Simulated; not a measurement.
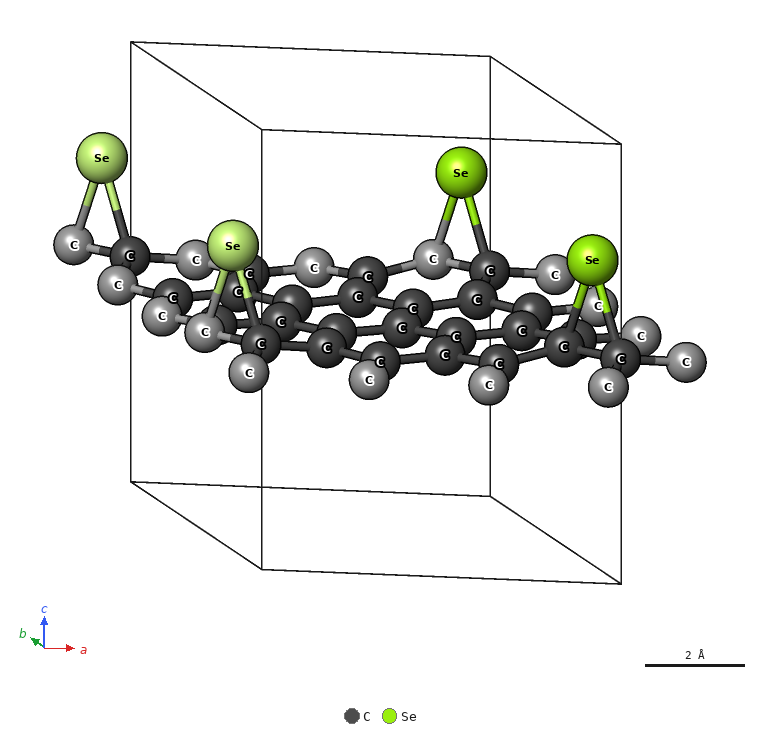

Fig. 1: The input geometry (ball-and-stick view of the cell of the calculation, with the vacuum cut short, seen slightly off an axis; neighbours outside the cell are drawn fainter). Near neighbours in the crystal (not all of them lie inside the picture): C has 3 C at 1.46 to 1.47 Å and 1 Se at 2.08 Å; C has 3 C at 1.40 to 1.46 Å; Se has 2 C at 2.08 Å.

C18Se: molecular dynamics (part 1 of 4)

The run: molecular dynamics of C18Se (slab, 19 atoms in the cell). Method and program: DFT LDA, scalar-relativistic, plane waves, PAW, no spin polarisation.

It belongs to a series of runs on one base structure; here: dynamics from the start.

**Input file**
```yaml
crystal:
  lattice:
    - [7.398, 0.0, 0.0]
    - [-3.699, 6.406856, 0.0]
    - [0.0, 0.0, 11.0]
  atoms:
    - { symbol: C, position: [-0.00417661, -0.00577472, 0.11075771] }
    - { symbol: C, position: [0.22051375, 0.1102555, 0.09071476] }
    - { symbol: C, position: [-0.00292834, 0.33370705, 0.09071813] }
    - { symbol: C, position: [0.214919, 0.44091745, 0.08453169] }
    - { symbol: C, position: [-0.00670442, 0.66166887, 0.08616815] }
    - { symbol: C, position: [0.21622111, 0.77385551, 0.0861115] }
    - { symbol: C, position: [0.32842698, -0.00321549, 0.08617105] }
    - { symbol: C, position: [0.54847947, 0.10647561, 0.08617606] }
    - { symbol: C, position: [0.3277172, 0.32809904, 0.08451403] }
    - { symbol: C, position: [0.55038671, 0.43966506, 0.08269449] }
    - { symbol: C, position: [0.32649012, 0.66357493, 0.08271751] }
    - { symbol: C, position: [0.54914779, 0.77512507, 0.08456724] }
    - { symbol: C, position: [0.6563749, -0.00700817, 0.09075028] }
    - { symbol: C, position: [0.88103597, 0.109014, 0.11074467] }
    - { symbol: C, position: [0.6606613, 0.32941058, 0.08609739] }
    - { symbol: C, position: [0.88359779, 0.44161548, 0.08617756] }
    - { symbol: C, position: [0.66194986, 0.6623319, 0.08455863] }
    - { symbol: C, position: [0.87980922, 0.76956209, 0.0907548] }
    - { symbol: Se, position: [0.9384027, 1.05159434, 0.28780177] }
basis:
  ecutwfc: 420.0
kpoints:
  mp_grid: { grid: [2, 2, 1] }
hamiltonian:
  xc: lda
scf:
  occupations: { method: fermi_dirac, width: 0.05 }
  lower_state_search: "off"
md:
  timestep: 1
  n_steps: 150
  ensemble: nvt_nose_hoover
  temperature: 1200.0
  initial_velocities: maxwell_boltzmann
  seed: 20703
  nose_hoover: { tau: 100.0, chain_length: 1 }
```

Run as:
```bash
dft run input.yaml --threads 1 --pin off --max-ram 3072MiB --backend cpu --events-out ev --progress --plain --runs-dir out
```

**The program's output**
```
Warning: md: disabling space-group detection — thermal motion breaks the input geometry's symmetry, so no spatial operation reduces the k-mesh or symmetrises the density; time reversal is kept, so that k and −k are solved as one point where they differ and the mesh holds both, and exact exchange and, on two spinor components, a DFT+U term hold to it where the run has them: on two components no moment then forms, and a state that bears one, which a typed moment (crystal.atoms[].spin; refused beside efield: under a hybrid functional) reaches, can lie lower, under hf by electronvolts; crystal.symmetry.detect: false (a key that needs symmetry detection or time reversal refuses this as the deck is read) with time_reversal: false beside it drops time reversal too
Engine: dft, aarch64-unknown-linux-gnu
Pseudopotentials: kind: paw
Pseudopotential: C, paw, valence charge 4, recommended cutoff 420 eV (normal), C.paw
Pseudopotential: Se, paw, valence charge 16, recommended cutoff 420 eV (normal), Se.paw
Functional definition: SPW92
  exchange = slater_x
  correlation = pw_c
Crystal: 19 atoms, lattice volume = 521.377 Å³
Basis set: ecut = 420 eV, 10225 PW (Γ)
Bands: 63, of which v1, the nominal top of the filled ones, is band 44 counted from 1 (43 counted from 0)
Symmetry: 1 space group operations
k-points: 4
Non-local potential: C, projectors of the file, l = 0: 2, l = 1: 2, l = 2: 1
Non-local potential: Se, projectors of the file, l = 0: 2, l = 1: 2, l = 2: 3, l = 3: 1
PAW form: soft (Blöchl's): semilocal exchange-correlation on the pseudo side does not see the compensation charge
PAW frozen core: C, regenerated for the run's functional, and the local potential with it (the file was generated under x = pbe(κ = 0.804, μ = 0.2195149727645171), c = pbe(β = 0.06672455060314922))
PAW frozen core: Se, regenerated for the run's functional, and the local potential with it (the file was generated under x = pbe(κ = 0.804, μ = 0.2195149727645171), c = pbe(β = 0.06672455060314922))
PAW one-centre angular grid: C, 110 points (default); XC on 64 Gauss nodes
PAW one-centre angular grid: Se, 590 points (default); XC on 64 Gauss nodes
Initial density: superposition of atomic densities (neutral atoms: chi_scale 0, normalization atom), corrected by the library's trained network
Initial wavefunctions: pseudopotential atomic-orbital guess
Functional: x = slater, c = lda
SCF iter   1: F=—  HF=-9753.804849 eV  |F-HF|=—  |Δ(HF+E_count)|=         —  Δρ=6.25e-3  dr2=3.10e-1  ethr=1.77e-3  ⟨swp⟩=13.2  Hψ=1713  notcnv=0  defer=23
preconditioner: auto → LDOS  [insulator: Δε(μ)=0.295 eV  Ē_g=13.843 eV  σ=0.050 eV  W_gap=0.90  n_scr=72 (ndim 8)  ℏωp=14.4 eV  f_vac=0.610  D(μ)=0.95/eV (n_scr^D=2)  ε∞_Penn≈2.1  β→1.0]
SCF iter   2: F=—  HF=-9754.177678 eV  |F-HF|=—  |Δ(HF+E_count)|=   3.73e-1  Δρ=1.22e-2  dr2=2.27e0  ethr=3.52e-4  ⟨swp⟩=4.0  Hψ=574  notcnv=0  defer=43  recentre
preconditioner: auto → Resta (q_TF=auto, 2.028 Å⁻¹)  ε∞=2.1  [insulator: Δε(μ)=0.339 eV  Ē_g=13.978 eV  σ=0.050 eV  W_gap=0.93  n_scr=72 (ndim 8)  ℏωp=14.4 eV  f_vac=0.610  D(μ)=0.69/eV (n_scr^D=0)  ε∞_Penn≈2.1  vacuum switching on, ρ_ref=1.4e-2 e/Å³  β→0.5]
SCF iter   3: F=—  HF=-9753.747498 eV  |F-HF|=—  |Δ(HF+E_count)|=   4.30e-1  Δρ=2.44e-3  dr2=2.59e-2  ethr=3.52e-4  ⟨swp⟩=4.0  Hψ=545  notcnv=0  defer=43
SCF iter   4: F=—  HF=-9753.749174 eV  |F-HF|=—  |Δ(HF+E_count)|=   1.68e-3  Δρ=6.45e-4  dr2=2.15e-3  ethr=2.94e-5  ⟨swp⟩=2.8  Hψ=434  notcnv=0  defer=43
SCF iter   5: F=—  HF=-9753.750318 eV  |F-HF|=—  |Δ(HF+E_count)|=   1.14e-3  Δρ=1.81e-4  dr2=2.43e-4  ethr=2.44e-6  ⟨swp⟩=2.2  Hψ=347  notcnv=0  defer=43
SCF iter   6: F=—  HF=-9753.750357 eV  |F-HF|=—  |Δ(HF+E_count)|=   3.86e-5  Δρ=5.56e-5  dr2=2.20e-5  ethr=2.76e-7  ⟨swp⟩=2.0  Hψ=380  notcnv=0  defer=43
SCF iter   7: F=—  HF=-9753.750356 eV  |F-HF|=—  |Δ(HF+E_count)|=   2.17e-7  Δρ=1.78e-5  dr2=3.83e-6  ethr=2.50e-8  ⟨swp⟩=2.0  Hψ=335  notcnv=0  defer=43
SCF iter   8: F=—  HF=-9753.750129 eV  |F-HF|=—  |Δ(HF+E_count)|=   2.28e-4  Δρ=5.93e-6  dr2=2.83e-7  ethr=4.35e-9  ⟨swp⟩=2.2  Hψ=361  notcnv=0  defer=43
SCF iter   9: F=—  HF=-9753.750129 eV  |F-HF|=—  |Δ(HF+E_count)|=   5.05e-8  Δρ=2.52e-6  dr2=4.97e-8  ethr=3.22e-10  ⟨swp⟩=2.5  Hψ=371  notcnv=0  defer=43
SCF iter  10: F=-9753.750129 eV  HF=-9753.750129 eV  |F-HF|=5.42e-10  |Δ(HF+E_count)|=   4.85e-9  Δρ=7.94e-7  dr2=3.80e-9  ethr=2.16e-11  ⟨swp⟩=4.0  Hψ=770  notcnv=0
SCF 1 converged in 10 iterations: F = -9753.750129 eV  dr2 = 3.80e-9
  greatest PAW one-centre occupation: 1.000 electrons in one spin orbital (limit 2), on the Se atom at site 18 (counted from 0), in its partial waves of l = 2
md step     0: t =     0.00 fs  T =  1200.0 K  F+E_penalty+E_count = -9753.75012889 eV  E_kin = 2.792016 eV  conserved = -9750.95811291 eV  (10 SCF iters)
Initial density: handed on by an earlier stage of this run
Initial wavefunctions: those handed on with the density
iter 1 solved again at ethr=5.20e-5 eV; its pass at ethr=3.10e-3 eV (dr2=4.57e-2 eV) is discarded
SCF iter   1: F=—  HF=-9753.689800 eV  |F-HF|=—  |Δ(HF+E_count)|=         —  Δρ=3.36e-3  dr2=4.53e-2  ethr=5.20e-5  ⟨swp⟩=5.8  Hψ=1206  notcnv=0
preconditioner: auto → LDOS  [insulator: Δε(μ)=0.196 eV  Ē_g=13.821 eV  σ=0.050 eV  W_gap=0.75  n_scr=72 (ndim 8)  ℏωp=14.4 eV  f_vac=0.610  D(μ)=2.17/eV (n_scr^D=2)  ε∞_Penn≈2.1  β→1.0]
SCF iter   2: F=—  HF=-9753.687660 eV  |F-HF|=—  |Δ(HF+E_count)|=   2.14e-3  Δρ=2.34e-3  dr2=4.69e-2  ethr=5.15e-5  ⟨swp⟩=3.0  Hψ=561  notcnv=0  defer=8
SCF iter   3: F=—  HF=-9753.676384 eV  |F-HF|=—  |Δ(HF+E_count)|=   1.13e-2  Δρ=8.28e-4  dr2=6.36e-3  ethr=5.15e-5  ⟨swp⟩=2.2  Hψ=447  notcnv=0  defer=8
SCF iter   4: F=—  HF=-9753.674934 eV  |F-HF|=—  |Δ(HF+E_count)|=   1.45e-3  Δρ=1.63e-4  dr2=1.32e-4  ethr=7.23e-6  ⟨swp⟩=2.0  Hψ=353  notcnv=0  defer=8
SCF iter   5: F=—  HF=-9753.674939 eV  |F-HF|=—  |Δ(HF+E_count)|=   4.80e-6  Δρ=5.65e-5  dr2=2.08e-5  ethr=1.50e-7  ⟨swp⟩=2.0  Hψ=387  notcnv=0  defer=8
SCF iter   6: F=—  HF=-9753.674942 eV  |F-HF|=—  |Δ(HF+E_count)|=   2.81e-6  Δρ=2.02e-5  dr2=2.81e-6  ethr=2.36e-8  ⟨swp⟩=2.0  Hψ=364  notcnv=0  defer=8
SCF iter   7: F=—  HF=-9753.674704 eV  |F-HF|=—  |Δ(HF+E_count)|=   2.38e-4  Δρ=9.22e-6  dr2=5.88e-7  ethr=3.19e-9  ⟨swp⟩=2.0  Hψ=357  notcnv=0  defer=8
SCF iter   8: F=—  HF=-9753.674704 eV  |F-HF|=—  |Δ(HF+E_count)|=   3.02e-7  Δρ=3.94e-6  dr2=1.13e-7  ethr=6.68e-10  ⟨swp⟩=2.0  Hψ=356  notcnv=0  defer=8
SCF iter   9: F=-9753.674704 eV  HF=-9753.674704 eV  |F-HF|=5.17e-10  |Δ(HF+E_count)|=   2.76e-8  Δρ=1.34e-6  dr2=9.17e-9  ethr=2.16e-11  ⟨swp⟩=3.2  Hψ=968  notcnv=0
SCF 2 converged in 9 iterations: F = -9753.674704 eV  dr2 = 9.17e-9
md step     1: t =     1.00 fs  T =  1168.1 K  F+E_penalty+E_count = -9753.67470385 eV  E_kin = 2.717901 eV  conserved = -9750.95680440 eV  (9 SCF iters)
[... from here on the SCF iterations and repeated set-up lines of each step are left out, up to the last step ...]
md step     2: t =     2.00 fs  T =  1079.6 K  F+E_penalty+E_count = -9753.46579147 eV  E_kin = 2.511849 eV  conserved = -9750.95396246 eV  (10 SCF iters)
md step     3: t =     3.00 fs  T =   952.4 K  F+E_penalty+E_count = -9753.16620751 eV  E_kin = 2.215844 eV  conserved = -9750.95044920 eV  (11 SCF iters)
md step     4: t =     4.00 fs  T =   809.4 K  F+E_penalty+E_count = -9752.83002020 eV  E_kin = 1.883171 eV  conserved = -9750.94707496 eV  (11 SCF iters)
md step     5: t =     5.00 fs  T =   673.0 K  F+E_penalty+E_count = -9752.50989643 eV  E_kin = 1.565898 eV  conserved = -9750.94445380 eV  (7 SCF iters)
md step     6: t =     6.00 fs  T =   560.8 K  F+E_penalty+E_count = -9752.24705838 eV  E_kin = 1.304840 eV  conserved = -9750.94298875 eV  (5 SCF iters)
md step     7: t =     7.00 fs  T =   482.7 K  F+E_penalty+E_count = -9752.06472384 eV  E_kin = 1.123099 eV  conserved = -9750.94279002 eV  (5 SCF iters)
md step     8: t =     8.00 fs  T =   440.2 K  F+E_penalty+E_count = -9751.96625882 eV  E_kin = 1.024257 eV  conserved = -9750.94364511 eV  (5 SCF iters)
md step     9: t =     9.00 fs  T =   427.8 K  F+E_penalty+E_count = -9751.93836225 eV  E_kin = 0.995460 eV  conserved = -9750.94512365 eV  (4 SCF iters)
md step    10: t =    10.00 fs  T =   435.8 K  F+E_penalty+E_count = -9751.95771334 eV  E_kin = 1.013892 eV  conserved = -9750.94674719 eV  (9 SCF iters)
md step    11: t =    11.00 fs  T =   453.1 K  F+E_penalty+E_count = -9751.99850875 eV  E_kin = 1.054165 eV  conserved = -9750.94812638 eV  (5 SCF iters)
md step    12: t =    12.00 fs  T =   470.4 K  F+E_penalty+E_count = -9752.03874084 eV  E_kin = 1.094527 eV  conserved = -9750.94902026 eV  (5 SCF iters)
md step    13: t =    13.00 fs  T =   481.7 K  F+E_penalty+E_count = -9752.06420086 eV  E_kin = 1.120866 eV  conserved = -9750.94933171 eV  (4 SCF iters)
md step    14: t =    14.00 fs  T =   485.0 K  F+E_penalty+E_count = -9752.07012148 eV  E_kin = 1.128374 eV  conserved = -9750.94908652 eV  (4 SCF iters)
md step    15: t =    15.00 fs  T =   481.9 K  F+E_penalty+E_count = -9752.06074379 eV  E_kin = 1.121141 eV  conserved = -9750.94841931 eV  (5 SCF iters)
md step    16: t =    16.00 fs  T =   477.0 K  F+E_penalty+E_count = -9752.04706829 eV  E_kin = 1.109918 eV  conserved = -9750.94756580 eV  (5 SCF iters)
md step    17: t =    17.00 fs  T =   476.3 K  F+E_penalty+E_count = -9752.04293919 eV  E_kin = 1.108222 eV  conserved = -9750.94685554 eV  (4 SCF iters)
md step    18: t =    18.00 fs  T =   484.5 K  F+E_penalty+E_count = -9752.05981181 eV  E_kin = 1.127186 eV  conserved = -9750.94663550 eV  (4 SCF iters)
md step    19: t =    19.00 fs  T =   503.1 K  F+E_penalty+E_count = -9752.10149817 eV  E_kin = 1.170487 eV  conserved = -9750.94708122 eV  (4 SCF iters)
md step    20: t =    20.00 fs  T =   529.4 K  F+E_penalty+E_count = -9752.16151820 eV  E_kin = 1.231824 eV  conserved = -9750.94805800 eV  (7 SCF iters)
md step    21: t =    21.00 fs  T =   557.3 K  F+E_penalty+E_count = -9752.22500377 eV  E_kin = 1.296717 eV  conserved = -9750.94920579 eV  (5 SCF iters)
md step    22: t =    22.00 fs  T =   579.3 K  F+E_penalty+E_count = -9752.27428566 eV  E_kin = 1.347943 eV  conserved = -9750.95007583 eV  (4 SCF iters)
md step    23: t =    23.00 fs  T =   589.9 K  F+E_penalty+E_count = -9752.29599529 eV  E_kin = 1.372492 eV  conserved = -9750.95027229 eV  (5 SCF iters)
md step    24: t =    24.00 fs  T =   587.8 K  F+E_penalty+E_count = -9752.28724476 eV  E_kin = 1.367590 eV  conserved = -9750.94962141 eV  (3 SCF iters)
md step    25: t =    25.00 fs  T =   577.4 K  F+E_penalty+E_count = -9752.25832462 eV  E_kin = 1.343329 eV  conserved = -9750.94826372 eV  (4 SCF iters)
md step    26: t =    26.00 fs  T =   567.6 K  F+E_penalty+E_count = -9752.23049263 eV  E_kin = 1.320518 eV  conserved = -9750.94662464 eV  (4 SCF iters)
md step    27: t =    27.00 fs  T =   569.1 K  F+E_penalty+E_count = -9752.22934010 eV  E_kin = 1.324211 eV  conserved = -9750.94527607 eV  (4 SCF iters)
md step    28: t =    28.00 fs  T =   591.0 K  F+E_penalty+E_count = -9752.27587902 eV  E_kin = 1.374994 eV  conserved = -9750.94474322 eV  (4 SCF iters)
md step    29: t =    29.00 fs  T =   636.5 K  F+E_penalty+E_count = -9752.37830075 eV  E_kin = 1.480896 eV  conserved = -9750.94533451 eV  (4 SCF iters)
md step    30: t =    30.00 fs  T =   701.7 K  F+E_penalty+E_count = -9752.52712878 eV  E_kin = 1.632612 eV  conserved = -9750.94703068 eV  (8 SCF iters)
md step    31: t =    31.00 fs  T =   775.3 K  F+E_penalty+E_count = -9752.69551506 eV  E_kin = 1.803769 eV  conserved = -9750.94946239 eV  (4 SCF iters)
md step    32: t =    32.00 fs  T =   840.9 K  F+E_penalty+E_count = -9752.84502624 eV  E_kin = 1.956577 eV  conserved = -9750.95199127 eV  (4 SCF iters)
md step    33: t =    33.00 fs  T =   881.8 K  F+E_penalty+E_count = -9752.93562626 eV  E_kin = 2.051608 eV  conserved = -9750.95388961 eV  (4 SCF iters)
md step    34: t =    34.00 fs  T =   884.9 K  F+E_penalty+E_count = -9752.93701206 eV  E_kin = 2.058909 eV  conserved = -9750.95457583 eV  (4 SCF iters)
md step    35: t =    35.00 fs  T =   845.4 K  F+E_penalty+E_count = -9752.83768731 eV  E_kin = 1.966918 eV  conserved = -9750.95381467 eV  (4 SCF iters)
md step    36: t =    36.00 fs  T =   767.7 K  F+E_penalty+E_count = -9752.64869206 eV  E_kin = 1.786171 eV  conserved = -9750.95180557 eV  (4 SCF iters)
md step    37: t =    37.00 fs  T =   664.7 K  F+E_penalty+E_count = -9752.40065166 eV  E_kin = 1.546486 eV  conserved = -9750.94910997 eV  (4 SCF iters)
md step    38: t =    38.00 fs  T =   553.9 K  F+E_penalty+E_count = -9752.13531513 eV  E_kin = 1.288789 eV  conserved = -9750.94641149 eV  (5 SCF iters)
md step    39: t =    39.00 fs  T =   453.4 K  F+E_penalty+E_count = -9751.89504099 eV  E_kin = 1.054873 eV  conserved = -9750.94426271 eV  (4 SCF iters)
md step    40: t =    40.00 fs  T =   377.6 K  F+E_penalty+E_count = -9751.71396641 eV  E_kin = 0.878668 eV  conserved = -9750.94298516 eV  (10 SCF iters)
md step    41: t =    41.00 fs  T =   335.6 K  F+E_penalty+E_count = -9751.61260185 eV  E_kin = 0.780787 eV  conserved = -9750.94269902 eV  (5 SCF iters)
md step    42: t =    42.00 fs  T =   329.3 K  F+E_penalty+E_count = -9751.59564432 eV  E_kin = 0.766243 eV  conserved = -9750.94337773 eV  (5 SCF iters)
md step    43: t =    43.00 fs  T =   354.5 K  F+E_penalty+E_count = -9751.65233079 eV  E_kin = 0.824741 eV  conserved = -9750.94486222 eV  (4 SCF iters)
```

The LDA dynamics run behind this (19 atoms in its input) took 11 min of wall time on one thread of Arm Neoverse V1, with a peak memory of 0.66 GiB. The host was shared, and the program was a development build.
